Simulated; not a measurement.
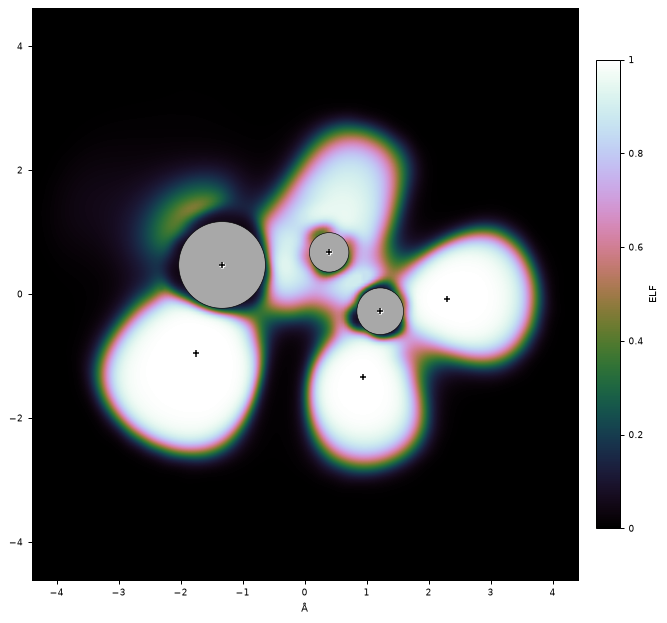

The electron localisation function on a plane through atoms (crosses mark nuclei in the plane; grey discs cover the cores).

All numbers below come from an electronic-structure code, RKS PBE0-D4/def2-TZVPP.

Candidates:
A. CH₃GeNS (SMILES N#[C][GeH2][SH])
B. BClH₄SSi (SMILES S[SiH2]BCl)
C. CH₅NSSi (SMILES C=N[SiH2]S)

Q: Which candidate gave the map?

A: Candidate C: CH₅NSSi on the plane of atoms N2, C1 and H5, which holds C, N, Si and H. C–N (1.26 Å): the ELF peaks at about 0.90 between the atoms; a short, multiple covalent bond. Si–N (1.74 Å): the ELF peaks at about 0.95 between the atoms: a polar covalent bond.

Cost: 3 timed runs behind this (PBE0-D4/def2-TZVPP single point) needed 1.9 to 2.8 s of wall time each, on 2 threads of various AMD EPYC and Intel Xeon processors. Shared hosts; development build.
